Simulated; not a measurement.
# I(V) of Al(100) / 3.5 Å vacuum / Fe(100)

Do two unlike metals across vacuum rectify? Test case: Al(100) / 3.5 Å vacuum / Fe(100).

Method: plane-wave DFT, PBE, PAW files, collinear spin; density and current solved under bias between two reservoirs (Landauer), atoms on ideal sites; PAW set soft_1.

## (1) Set-up

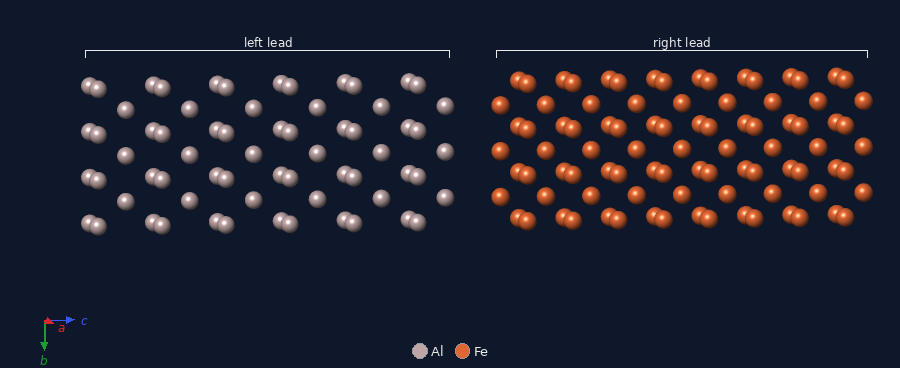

The starting structure, seen from the side, with the c axis across the page (aluminium light grey, iron orange). 1×3×1 cells are drawn. Some periodic images of atoms are drawn too.

The cell holds 29 atoms: 12 Al and 17 Fe. Cell: a = 2.862 Å, b = 2.862 Å, c = 62.762 Å, α = 90.0°, β = 90.0°, γ = 90.0°. It derives from Al and Fe. Regions: left lead, 12 atoms (12 Al); right lead, 17 atoms (17 Fe). Vacuum lies along c.

## (2) Current against voltage

The density is solved on a 7×7 mesh with one point along the slab's normal, since vacuum closes the cell; the transmission takes a finer 14×14 mesh, because tunnelling weighs small parts of the zone. The current is taken at 300 K, and the energy step of 0.036 eV resolves that Fermi function; the density is filled with the wider smearing of 0.1 eV, which the coarser mesh needs. The outer part of each lead acts as a reservoir. Both signs of the bias are run because the two electrodes differ.

Contents of input.yaml:

```yaml
crystal:
  lattice:
    - [2.862347037, 0.0, 0.0]
    - [0.0, 2.862347037, 0.0]
    - [0.0, 0.0, 62.7624270895]
  atoms:
    - { symbol: Al, position: [0.0, 0.0, 0.111531697] }
    - { symbol: Al, position: [0.5, 0.5, 0.1437800515] }
    - { symbol: Al, position: [0.0, 0.0, 0.176028406] }
    - { symbol: Al, position: [0.5, 0.5, 0.2082767606] }
    - { symbol: Al, position: [0.0, 0.0, 0.2405251151] }
    - { symbol: Al, position: [0.5, 0.5, 0.2727734696] }
    - { symbol: Al, position: [0.0, 0.0, 0.3050218242] }
    - { symbol: Al, position: [0.5, 0.5, 0.3372701787] }
    - { symbol: Al, position: [0.0, 0.0, 0.3695185332] }
    - { symbol: Al, position: [0.5, 0.5, 0.4017668878] }
    - { symbol: Al, position: [0.0, 0.0, 0.4340152423] }
    - { symbol: Al, position: [0.5, 0.5, 0.4662635968] }
    - { symbol: Fe, position: [0.5, 0.5, 0.5220294453], spin: 3.0 }
    - { symbol: Fe, position: [0.0, 0.0, 0.5449318739], spin: 3.0 }
    - { symbol: Fe, position: [0.5, 0.5, 0.5678343025], spin: 3.0 }
    - { symbol: Fe, position: [0.0, 0.0, 0.5907367311], spin: 3.0 }
    - { symbol: Fe, position: [0.5, 0.5, 0.6136391597], spin: 3.0 }
    - { symbol: Fe, position: [0.0, 0.0, 0.6365415883], spin: 3.0 }
    - { symbol: Fe, position: [0.5, 0.5, 0.659444017], spin: 3.0 }
    - { symbol: Fe, position: [0.0, 0.0, 0.6823464456], spin: 3.0 }
    - { symbol: Fe, position: [0.5, 0.5, 0.7052488742], spin: 3.0 }
    - { symbol: Fe, position: [0.0, 0.0, 0.7281513028], spin: 3.0 }
    - { symbol: Fe, position: [0.5, 0.5, 0.7510537314], spin: 3.0 }
    - { symbol: Fe, position: [0.0, 0.0, 0.77395616], spin: 3.0 }
    - { symbol: Fe, position: [0.5, 0.5, 0.7968585886], spin: 3.0 }
    - { symbol: Fe, position: [0.0, 0.0, 0.8197610172], spin: 3.0 }
    - { symbol: Fe, position: [0.5, 0.5, 0.8426634458], spin: 3.0 }
    - { symbol: Fe, position: [0.0, 0.0, 0.8655658744], spin: 3.0 }
    - { symbol: Fe, position: [0.5, 0.5, 0.888468303], spin: 3.0 }
magnetization:
  spin_polarized: true
kpoints:
  mp_grid: { grid: [7, 7, 1] }
hamiltonian:
  xc: pbe
  pseudopotentials: { kind: paw, paw: { folder: soft_1 } }
scf:
  occupations: { method: fermi_dirac, width: 0.1 }
  max_iter: 80
output:
  current_voltage:
    leads: [[5, 7], [19, 21]]
    bias: [0.8, -0.8, 1.6, -1.6]
    kmesh: [14, 14]
    de: 0.036
    electrode_ends: [11, 12]
  write_potential: true
  write_density: true
  volumetric_format: npy
  elf: true
```

Command:

```
dft run input.yaml --threads 4 --pin off --max-ram 15360MiB --backend cpu --events-out ev --progress --plain --runs-dir out
```

Numbers of over 12 decimals in the logs are rounded to 6 here.

The log of the run:

```text
Engine: dft, x86_64-unknown-linux-gnu
Pseudopotentials: kind: paw
Pseudopotential: Al, paw, valence charge 3, recommended cutoff 420 eV (normal), soft_1/Al.paw
Pseudopotential: Fe, paw, valence charge 16, recommended cutoff 420 eV (normal), soft_1/Fe.paw
Functional definition: PBE
  parameter kappa = 0.804
  parameter beta = 0.066725
  exchange = pbe_x(kappa = kappa, mu = beta*pi^2/3)
  correlation = pbe_c(beta = beta)
Crystal: 29 atoms, lattice volume = 514.214 Å³
Basis set: ecut = 420 eV, 10061 PW (Γ)
Bands: 216, of which v1, the nominal top of the filled ones, is band 154 counted from 1 (153 counted from 0)
Symmetry: 8 space group operations
Space group: P4mm (ITA 99), of the structure as read, at distance tolerance 8.0e-5 Å
Magnetic group: BNS 99.163 (UNI 823), of the structure as read, at distance tolerance 8.0e-5 Å
k-points: 10 of 49
Non-local potential: Al, projectors of the file, l = 0: 2, l = 1: 2, l = 2: 1
Non-local potential: Fe, projectors of the file, l = 0: 3, l = 1: 2, l = 2: 3, l = 3: 1
PAW form: soft (Blöchl's): semilocal exchange-correlation on the pseudo side does not see the compensation charge
PAW one-centre angular grid: Al, 110 points (default); XC on 64 Gauss nodes
PAW one-centre angular grid: Fe, 590 points (default); XC on 64 Gauss nodes
Initial density: superposition of atomic densities (neutral atoms: chi_scale 0, normalization atom)
Starting moments: Σ|m| = 51 μB on 17 of 29 sites
Initial wavefunctions: pseudopotential atomic-orbital guess
Functional: x = pbe(κ = 0.804, μ = 0.219515), c = pbe(β = 0.066725)
SCF iter   1: F=—  HF=-82612.429212 eV  |F-HF|=—  |Δ(HF+E_count)|=         —  Δρ=4.41e-2 (↑4.41e-2 ↓3.65e-2)  dr2=4.54e2  dr2_m=4.89e0  M=41.128 μB ∫|m|=41.727 μB  β_m=0.30  ethr=3.10e-3  ⟨swp⟩=7.8  Hψ=19161  notcnv=0  defer=128
Mixer restart at iter 1: flushing history
preconditioner: auto → LDOS  [metal: Δε(μ)=0.009 eV  Ē_g=6.279 eV  σ=0.100 eV  W_gap=0.02  n_scr=150 (ndim 8)  ℏωp=21.5 eV  f_vac=0.173  D(μ)=19.06/eV (n_scr^D=158)]
spin=Collinear: LDOS preconditioning applied to the charge; magnetization (m = ρ↑ − ρ↓) channel mixes plain (no charge-response kernel on spin).
SCF iter   2: F=—  HF=-82605.489444 eV  |F-HF|=—  |Δ(HF+E_count)|=    6.94e0  Δρ=2.30e-2 (↑1.29e-2 ↓2.30e-2)  dr2=6.11e1  dr2_m=1.14e0  M=42.091 μB ∫|m|=43.151 μB  β_m=0.34  ethr=3.10e-3  ⟨swp⟩=2.6  Hψ=7431  notcnv=0  defer=359
SCF iter   3: F=—  HF=-82611.823980 eV  |F-HF|=—  |Δ(HF+E_count)|=    6.33e0  Δρ=1.34e-2 (↑1.34e-2 ↓1.30e-2)  dr2=8.64e0  dr2_m=7.32e-1  M=40.664 μB ∫|m|=42.031 μB  β_m=0.37  ethr=3.10e-3  ⟨swp⟩=2.1  Hψ=5670  notcnv=0  defer=412
SCF iter   4: F=—  HF=-82613.541546 eV  |F-HF|=—  |Δ(HF+E_count)|=    1.72e0  Δρ=8.94e-3 (↑8.94e-3 ↓8.51e-3)  dr2=1.88e1  dr2_m=3.16e-1  M=40.493 μB ∫|m|=42.030 μB  β_m=0.59  ethr=2.81e-3  ⟨swp⟩=1.7  Hψ=5362  notcnv=0  defer=410
SCF iter   5: F=—  HF=-82615.257442 eV  |F-HF|=—  |Δ(HF+E_count)|=    1.72e0  Δρ=3.70e-3 (↑3.70e-3 ↓2.52e-3)  dr2=9.05e-1  dr2_m=1.43e-2  M=40.455 μB ∫|m|=42.277 μB  β_m=0.59  ethr=2.81e-3  ⟨swp⟩=1.9  Hψ=4879  notcnv=0  defer=429
SCF iter   6: F=—  HF=-82615.458976 eV  |F-HF|=—  |Δ(HF+E_count)|=   2.02e-1  Δρ=3.02e-3 (↑3.02e-3 ↓9.45e-4)  dr2=1.93e-1  dr2_m=1.26e-2  M=40.231 μB ∫|m|=42.223 μB  β_m=0.51  ethr=2.94e-4  ⟨swp⟩=2.0  Hψ=6996  notcnv=0  defer=441
SCF iter   7: F=—  HF=-82615.449986 eV  |F-HF|=—  |Δ(HF+E_count)|=   8.99e-3  Δρ=8.81e-4 (↑8.81e-4 ↓7.68e-4)  dr2=1.15e-2  dr2_m=2.62e-3  M=40.195 μB ∫|m|=42.211 μB  β_m=0.56  ethr=6.27e-5  ⟨swp⟩=2.0  Hψ=5907  notcnv=0  defer=438
SCF iter   8: F=—  HF=-82615.451727 eV  |F-HF|=—  |Δ(HF+E_count)|=   1.74e-3  Δρ=4.72e-4 (↑4.72e-4 ↓2.58e-4)  dr2=1.88e-2  dr2_m=4.30e-4  M=40.200 μB ∫|m|=42.240 μB  β_m=0.56  ethr=3.72e-6  ⟨swp⟩=2.0  Hψ=6079  notcnv=0  defer=439
SCF iter   9: F=—  HF=-82615.452907 eV  |F-HF|=—  |Δ(HF+E_count)|=   1.18e-3  Δρ=2.57e-4 (↑2.57e-4 ↓9.50e-5)  dr2=1.77e-3  dr2_m=7.48e-5  M=40.196 μB ∫|m|=42.250 μB  β_m=0.50  ethr=3.72e-6  ⟨swp⟩=1.6  Hψ=4500  notcnv=0  defer=439
SCF iter  10: F=—  HF=-82615.453091 eV  |F-HF|=—  |Δ(HF+E_count)|=   1.84e-4  Δρ=1.08e-4 (↑1.08e-4 ↓7.31e-5)  dr2=7.67e-4  dr2_m=5.86e-6  M=40.185 μB ∫|m|=42.248 μB  β_m=0.43  ethr=5.75e-7  ⟨swp⟩=2.1  Hψ=5764  notcnv=0  defer=439
SCF iter  11: F=—  HF=-82615.453076 eV  |F-HF|=—  |Δ(HF+E_count)|=   1.56e-5  Δρ=4.00e-5 (↑2.44e-5 ↓4.00e-5)  dr2=9.98e-5  dr2_m=2.54e-6  M=40.192 μB ∫|m|=42.257 μB  β_m=0.71  ethr=2.49e-7  ⟨swp⟩=1.1  Hψ=4321  notcnv=0  defer=439
SCF iter  12: F=—  HF=-82615.453089 eV  |F-HF|=—  |Δ(HF+E_count)|=   1.38e-5  Δρ=5.41e-5 (↑5.41e-5 ↓4.18e-5)  dr2=2.36e-4  dr2_m=3.40e-6  M=40.194 μB ∫|m|=42.261 μB  β_m=0.54  ethr=3.24e-8  ⟨swp⟩=2.0  Hψ=5731  notcnv=0  defer=439  recentre
SCF iter  13: F=—  HF=-82615.453080 eV  |F-HF|=—  |Δ(HF+E_count)|=   9.15e-6  Δρ=2.00e-5 (↑2.00e-5 ↓7.00e-6)  dr2=5.98e-6  dr2_m=4.12e-7  M=40.192 μB ∫|m|=42.259 μB  β_m=0.47  ethr=3.24e-8  ⟨swp⟩=2.0  Hψ=5535  notcnv=0  defer=439
SCF iter  14: F=—  HF=-82615.453081 eV  |F-HF|=—  |Δ(HF+E_count)|=   4.32e-7  Δρ=5.33e-6 (↑5.33e-6 ↓4.60e-6)  dr2=5.22e-7  dr2_m=6.31e-8  M=40.192 μB ∫|m|=42.259 μB  β_m=0.56  ethr=1.94e-9  ⟨swp⟩=2.0  Hψ=5710  notcnv=0  defer=439
SCF iter  15: F=—  HF=-82615.453081 eV  |F-HF|=—  |Δ(HF+E_count)|=   4.49e-7  Δρ=3.36e-6 (↑2.05e-6 ↓3.36e-6)  dr2=1.72e-7  dr2_m=2.03e-8  M=40.192 μB ∫|m|=42.259 μB  β_m=0.66  ethr=1.69e-10  ⟨swp⟩=2.0  Hψ=5718  notcnv=0  defer=439
SCF iter  16: F=—  HF=-82615.453081 eV  |F-HF|=—  |Δ(HF+E_count)|=   5.57e-8  Δρ=2.85e-6 (↑2.85e-6 ↓1.48e-6)  dr2=1.33e-7  dr2_m=6.21e-9  M=40.193 μB ∫|m|=42.259 μB  β_m=0.52  ethr=5.58e-11  ⟨swp⟩=2.5  Hψ=6849  notcnv=0  defer=439
SCF iter  17: F=—  HF=-82615.453081 eV  |F-HF|=—  |Δ(HF+E_count)|=   1.43e-8  Δρ=1.22e-6 (↑1.11e-6 ↓1.22e-6)  dr2=1.47e-7  dr2_m=1.25e-9  M=40.193 μB ∫|m|=42.259 μB  β_m=0.45  ethr=4.33e-11  ⟨swp⟩=2.0  Hψ=5598  notcnv=0  defer=439
SCF iter  18: F=-82615.453081 eV  HF=-82615.453081 eV  |F-HF|=7.80e-8  |Δ(HF+E_count)|=   1.78e-9  Δρ=5.59e-7 (↑5.59e-7 ↓4.87e-7)  dr2=8.15e-8  dr2_m=1.41e-10  M=40.193 μB ∫|m|=42.259 μB  ethr=3.25e-11  ⟨swp⟩=13.7  Hψ=19490  notcnv=0
SCF 1 converged in 18 iterations: F = -82615.453081 eV  dr2 = 8.15e-8
  greatest PAW one-centre occupation: 1.001 electrons in one spin orbital (limit 2), on the Fe atom at site 28 (counted from 0), in its partial waves of l = 1
bias +0 V, iteration  1: dr2 4.19e-1 eV, mean Fermi level 9.0849 eV
bias +0 V, iteration  2: dr2 2.29e-1 eV, mean Fermi level 9.0849 eV
bias +0 V, iteration  3: dr2 1.86e-3 eV, mean Fermi level 9.0782 eV
bias +0 V, iteration  4: dr2 1.02e-3 eV, mean Fermi level 9.0806 eV
bias +0 V, iteration  5: dr2 3.15e-3 eV, mean Fermi level 9.0818 eV
bias +0 V, iteration  6: dr2 2.17e-4 eV, mean Fermi level 9.0807 eV
bias +0 V, iteration  7: dr2 8.37e-5 eV, mean Fermi level 9.0807 eV
bias +0 V, iteration  8: dr2 4.45e-5 eV, mean Fermi level 9.0804 eV
bias +0 V, iteration  9: dr2 4.79e-5 eV, mean Fermi level 9.0806 eV
bias +0 V, iteration 10: dr2 2.67e-5 eV, mean Fermi level 9.0806 eV
bias +0 V, iteration 11: dr2 4.05e-6 eV, mean Fermi level 9.0807 eV
bias +0 V, iteration 12: dr2 2.04e-6 eV, mean Fermi level 9.0807 eV
bias +0 V, iteration 13: dr2 1.75e-6 eV, mean Fermi level 9.0807 eV
bias +0 V, iteration 14: dr2 3.48e-7 eV, mean Fermi level 9.0807 eV
bias +0 V, iteration 15: dr2 1.33e-7 eV, mean Fermi level 9.0807 eV
bias +0 V, iteration 16: dr2 1.73e-8 eV, mean Fermi level 9.0807 eV
bias +0.8 V, iteration  1: dr2 7.29e2 eV, mean Fermi level 9.2875 eV
bias +0.8 V, iteration  2: dr2 8.61e1 eV, mean Fermi level 9.1409 eV
bias +0.8 V, iteration  3: dr2 1.91e0 eV, mean Fermi level 9.0859 eV
bias +0.8 V, iteration  4: dr2 8.23e-2 eV, mean Fermi level 9.0744 eV
bias +0.8 V, iteration  5: dr2 2.57e-1 eV, mean Fermi level 9.0701 eV
bias +0.8 V, iteration  6: dr2 2.50e-1 eV, mean Fermi level 9.0924 eV
bias +0.8 V, iteration  7: dr2 3.55e-2 eV, mean Fermi level 9.0757 eV
bias +0.8 V, iteration  8: dr2 6.34e-3 eV, mean Fermi level 9.0741 eV
bias +0.8 V, iteration  9: dr2 9.04e-3 eV, mean Fermi level 9.0696 eV
bias +0.8 V, iteration 10: dr2 1.64e-3 eV, mean Fermi level 9.0718 eV
bias +0.8 V, iteration 11: dr2 1.23e-3 eV, mean Fermi level 9.0727 eV
bias +0.8 V, iteration 12: dr2 4.84e-4 eV, mean Fermi level 9.0732 eV
bias +0.8 V, iteration 13: dr2 1.04e-4 eV, mean Fermi level 9.0729 eV
bias +0.8 V, iteration 14: dr2 1.05e-4 eV, mean Fermi level 9.0731 eV
bias +0.8 V, iteration 15: dr2 2.46e-5 eV, mean Fermi level 9.0732 eV
bias +0.8 V, iteration 16: dr2 1.14e-6 eV, mean Fermi level 9.0730 eV
bias +0.8 V, iteration 17: dr2 1.65e-6 eV, mean Fermi level 9.0730 eV
bias +0.8 V, iteration 18: dr2 2.52e-6 eV, mean Fermi level 9.0730 eV
bias +0.8 V, iteration 19: dr2 3.33e-7 eV, mean Fermi level 9.0730 eV
bias +0.8 V, iteration 20: dr2 1.55e-7 eV, mean Fermi level 9.0730 eV
bias +0.8 V, iteration 21: dr2 7.38e-8 eV, mean Fermi level 9.0730 eV
bias -0.8 V, iteration  1: dr2 4.69e0 eV, mean Fermi level 9.0933 eV
bias -0.8 V, iteration  2: dr2 2.96e0 eV, mean Fermi level 9.0902 eV
bias -0.8 V, iteration  3: dr2 6.23e-2 eV, mean Fermi level 9.0843 eV
[...]
bias -1.6 V, iteration  9: dr2 1.31e-3 eV, mean Fermi level 9.0926 eV
bias -1.6 V, iteration 10: dr2 1.88e-3 eV, mean Fermi level 9.0922 eV
bias -1.6 V, iteration 11: dr2 2.00e-4 eV, mean Fermi level 9.0925 eV
bias -1.6 V, iteration 12: dr2 3.52e-5 eV, mean Fermi level 9.0930 eV
bias -1.6 V, iteration 13: dr2 1.25e-5 eV, mean Fermi level 9.0929 eV
bias -1.6 V, iteration 14: dr2 2.58e-6 eV, mean Fermi level 9.0929 eV
bias -1.6 V, iteration 15: dr2 3.42e-6 eV, mean Fermi level 9.0929 eV
bias -1.6 V, iteration 16: dr2 2.16e-6 eV, mean Fermi level 9.0929 eV
bias -1.6 V, iteration 17: dr2 6.68e-7 eV, mean Fermi level 9.0929 eV
bias -1.6 V, iteration 18: dr2 1.85e-7 eV, mean Fermi level 9.0929 eV
bias -1.6 V, iteration 19: dr2 1.03e-7 eV, mean Fermi level 9.0929 eV
bias -1.6 V, iteration 20: dr2 3.77e-8 eV, mean Fermi level 9.0929 eV
transmission: 205 of 2016 steps passed
transmission: 405 of 2016 steps passed
[...]
transmission: 2232 of 2232 steps passed
WARN: The output density's exchange-correlation potential varies sharply where the density is thin. Do not read a vacuum level from v_tot or v_xc, or from such a field of the output density. On a cell that repeats whose density bears no net charge and no dipole along the vacuum's axis use v_es (v_loc + v_h of the components); under efield.dipole_correction with no amplitude use v_es + v_field, which holds any externa [...]
SCF converged after 18 iterations
Magnetization: 40.1926 μB (174.0963 up, 133.9037 down)
Absolute magnetization: 42.2618 μB (∫|ρ↑−ρ↓|, with the PAW one-centre terms)
Spin contamination: 0.9934 ħ² per cell (⟨S²⟩ above its minimum at these occupations)
Per-site moments (μB) at R_I (Å): [(2.1610712984731054e-5, 1.180718), (2.5668355689737713e-5, 1.180718), (-0.000220899, 1.180718), (-0.000235947, 1.180718), (-0.000601149, 1.180718), (-0.000862317, 1.180718), (-0.000859626, 1.180718), (-0.00141391, 1.180718), (-0.000667421, 1.180718), (-3.1382524577430836e-5, 1.180718), (-0.000895539, 1.180718), (-0.00494608, 1.180718), (2.981877, 1.024020), (2.413161, 1.024020), (2. [...]
Free energy (F): -82615.453081 eV
Harris-Foulkes:  -82615.453081 eV  (|F-HF|=7.80e-8)
Internal energy: -82614.716343 eV  (E = F + TS)
E sigma→0 (E₀):  -82615.084712 eV
Entropy (-TS):   -0.736738 eV (-25.405 meV/atom)
Fermi energy:    9.083614 eV
--- Per-component energies (eV) ---
  E_band       = -5983.454842
  E_kinetic    = 5859.515797
  E_local      = -2587972.194739  (includes V_loc(G=0)·N_el)
  E_nonlocal   = 5050.564616
  E_hartree    = 1289701.571572
  E_xc         = -2319.713956
  E_vxc        = -2747.945937  (∫ρ·V_xc dr)
  E_paw        = -29129.389908  (= ΣΔE_a)
  E_vpaw       = -5575.925185  (= ΣTr[D̂ρ^β])
  E_aug_tail   = -0.018138  (compensation charges beyond the density's cutoff)
  E_ewald      = 1236194.948413
  E_smearing   = -0.736738  (= −TS)
  E_closure    = -0.000000  (closes the sum)
  Σ components = -82615.453081   (vs F -82615.453081, Δ=0.00e0)
--- Band table (eV; the first three rows and the last of 20) ---
  k-point 0 ↑: bands = [... 150 lower, 8.0263, 8.0597, 8.0771, 8.1129, 8.1645, 8.1645, 8.1930, 8.2868, ... 58 higher]
  k-point 1 ↑: bands = [... 150 lower, 8.0291, 8.0334, 8.0519, 8.0552, 8.0556, 8.1333, 8.1761, 8.2624, ... 58 higher]
  k-point 2 ↑: bands = [... 150 lower, 7.8676, 7.8716, 7.8776, 7.9315, 7.9356, 8.0060, 8.0393, 8.0522, ... 58 higher]
  k-point 9 ↓: bands = [... 150 lower, 10.5489, 10.5539, 10.5816, 10.6216, 10.6378, 10.6845, 10.7079, 10.7298, ... 58 higher]
--- Current–voltage curve ---
  leads      : [5, 7] from 7.00 to 29.26 and [19, 21] from 32.76 to 55.76 Å, reservoirs outside 21.17 and 41.13
  electrodes : end at 29.26 and 32.76 Å
  density    : 259 bands, filled at a thermal energy of 1.000e-1 eV; current at 300 K
  bias (V)   current (A)   every other point   every other energy   edges, levels   drop (V)   electrons moved   misfit (meV)   iterations
        +0      0.0000e0            0.0000e0             0.0000e0        0.0000e0     +0.000            0.00e0           48.0   16
      +0.8     1.2705e-5           1.2417e-5            1.2694e-5       2.1960e-8     +0.704           6.15e-3           50.5   21
      -0.8    -1.5385e-5          -1.7146e-5           -1.5374e-5       2.0038e-8     -0.624          -1.16e-2           67.2   18
      +1.6     3.0140e-5           2.8907e-5            3.0133e-5       1.5543e-7     +1.365           7.23e-3           57.2   33
      -1.6    -3.0186e-5          -3.0812e-5           -3.0214e-5       4.8850e-7     -1.227          -2.61e-2           84.6   20
  At 0 V the conductance is 1.6726e-5 S, 2.0415e14 S/m².
```

Elapsed: 31 min, on 4 threads of Intel Xeon Platinum 8375C at 2.90GHz (Ice Lake), shared host; peak memory 4.7 GiB.

In the SCF lines HF is the Harris–Foulkes energy and dr2 the Hartree energy of the density residual, in eV; the loop may stop once dr2 is under the threshold and the program's other checks hold. Hψ counts applications of the Hamiltonian.

This step gave:

- free energy: -82615.4531 eV
- energy at zero smearing: -82615.0847 eV
- Fermi energy: 9.084 eV
- magnetization: 40.19 μB
- absolute magnetization: 42.26 μB
- conductance at 0 V: 2.04e14 S/m²
- conductance at 0 V per cell: 0.2159 G₀
- current at 0.8 V: 1.27e-5 A
- voltage drop at 0.8 V: 0.7037 V
- current at -0.8 V: -1.54e-5 A
- voltage drop at -0.8 V: -0.6239 V
- current at 1.6 V: 3.01e-5 A
- voltage drop at 1.6 V: 1.365 V
- current at -1.6 V: -3.02e-5 A
- voltage drop at -1.6 V: -1.227 V
- cell area: 8.193 Å²

Cell area 8.193 Å². Table of current through one cell by bias:

```csv
bias (V),I (μA),current ampere up (μA),current_ampere down (μA)
-1.60,-30.2,-19.0,-11.2
-0.80,-15.4,-9.77,-5.62
0.00,0,0,0
0.80,12.7,9.32,3.38
1.60,30.1,17.2,12.9
```

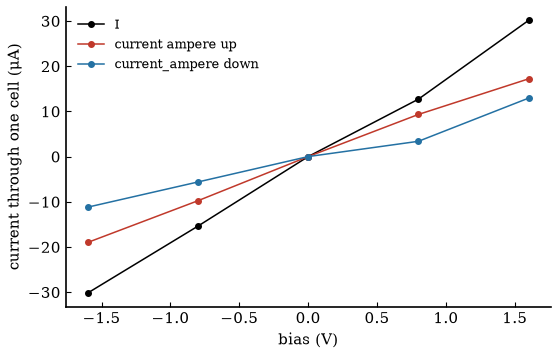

Current through one cell against bias.

Curves for up to five of the biases; the window between the two Fermi levels is ±V/2. Table of transmission per spin, zone mean, spin up by energy, zero at the mean Fermi level; read off at these points:

```csv
energy (eV),0 V,0.8 V,-0.8 V,1.6 V,-1.6 V
-1.00,-,-,-,0.196,0.139
-0.94,-,-,-,0.201,0.153
-0.80,-,-,-,0.149,0.176
-0.60,-,0.224,0.189,0.198,0.151
-0.40,-,0.238,0.244,0.216,0.302
-0.20,0.267,0.270,0.283,0.253,0.306
-0.07,0.294,0.295,0.305,0.266,0.325
0.00,0.300,0.312,0.319,0.276,0.322
0.20,0.364,0.319,0.346,0.317,0.344
0.40,-,0.374,0.388,0.343,0.383
0.60,-,0.383,0.430,0.345,0.405
0.80,-,-,-,0.396,0.396
1.00,-,-,-,0.389,0.474
```

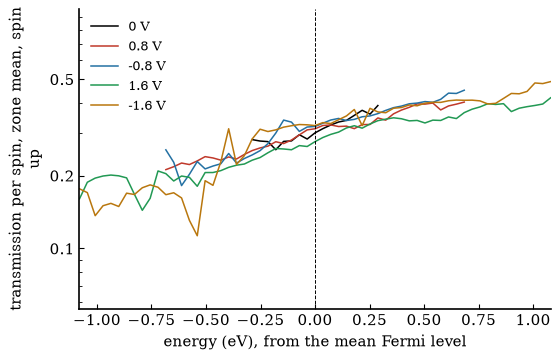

Transmission per spin, zone mean, spin up against energy.

[end of part 1 of 2]

[Logs are printed without paths, hosts, clocks, repeated set-up lines and the standing remarks that a program may print on its own settings, such as how far it seeks lower states.]

[Hosts, paths, dates, database ids (printed as entryN), source tags and the programs' standing remarks are cut or masked in the printed files.]
